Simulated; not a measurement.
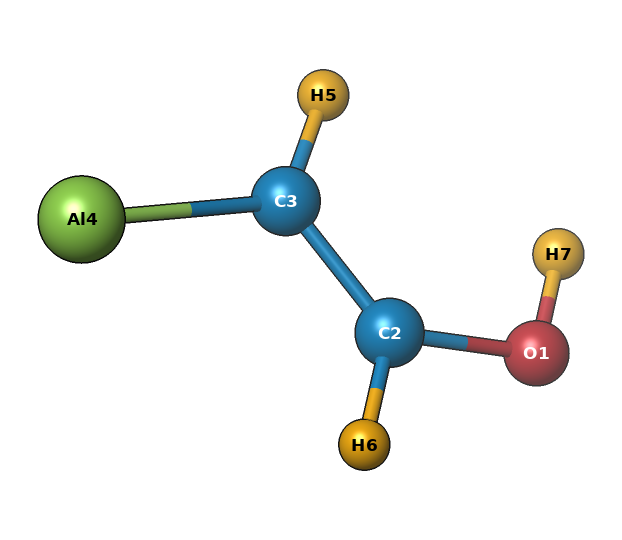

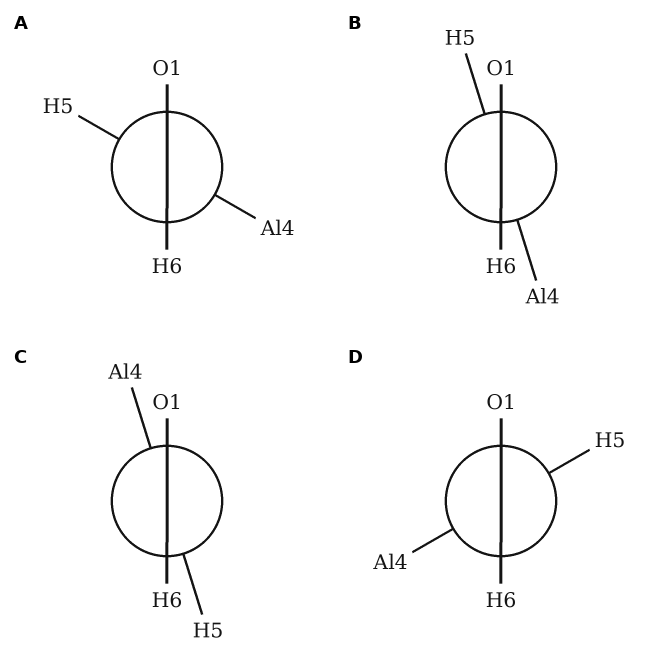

Depth is shown by fading: the farther an atom, the more it takes the colour of the background. Bonds that would overlap in a projection are set slightly apart. The computed structure is the end point of a PBE0-D4/def2-TZVP optimisation. No frequency run is at hand to confirm it as a minimum.

Q: Which Newman projection shows the view along C2–C3, with C2 in front?

A: B. The torsion angle O1–C2–C3–Al4 is 180°, antiperiplanar (anti).

Time and hardware: the PBE0-D4/def2-TZVP run behind this (7 atoms in its input) took 26 s on 2 threads of Arm Neoverse V2. The host was shared with other jobs. The program was a development build.
